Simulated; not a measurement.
# Layer-resolved density of states of 1T-MnSeTe monolayer

The density of states of 1T-MnSeTe monolayer, projected onto the atoms of each layer (PBE-D3(BJ), 18 × 18 k-points in the plane). Symbols along the top name the layers, the dashed line is the Fermi level. The brightest or darkest 1 % of values share one colour.

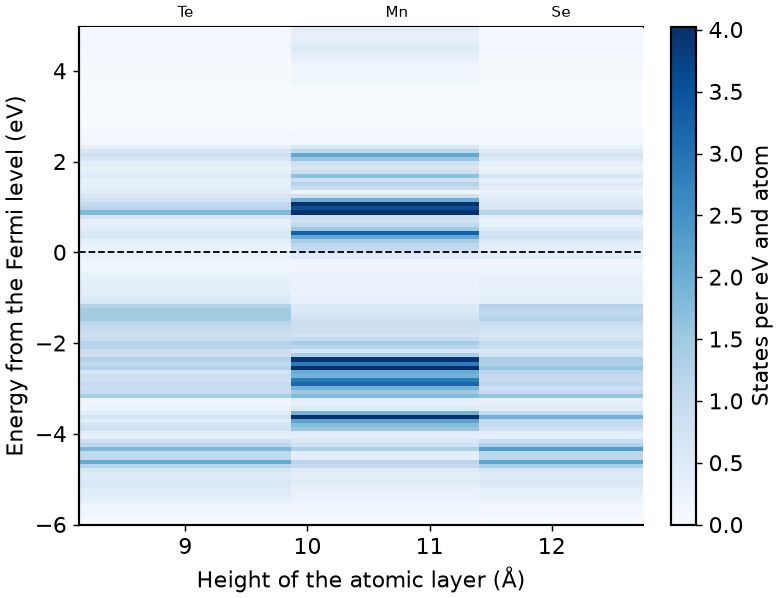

Within 1 eV of the Fermi level the Mn layer at 10.7 Å has the most states, 1.21 per eV and atom, and the Se layer at 12.1 Å the fewest, 0.44. Spin–orbit coupling is left out. Whether such a sheet can be made isn't tested here.

Values given without a source come from calculations.

The run (SCF, bands and DOS, PBE-D3(BJ), spin-polarised, MnTeSe, 3 atoms, k-mesh 18×18×1, cutoff 420 eV) took 17 s on 2 threads of AMD EPYC 9R45 (Zen 5), shared host.
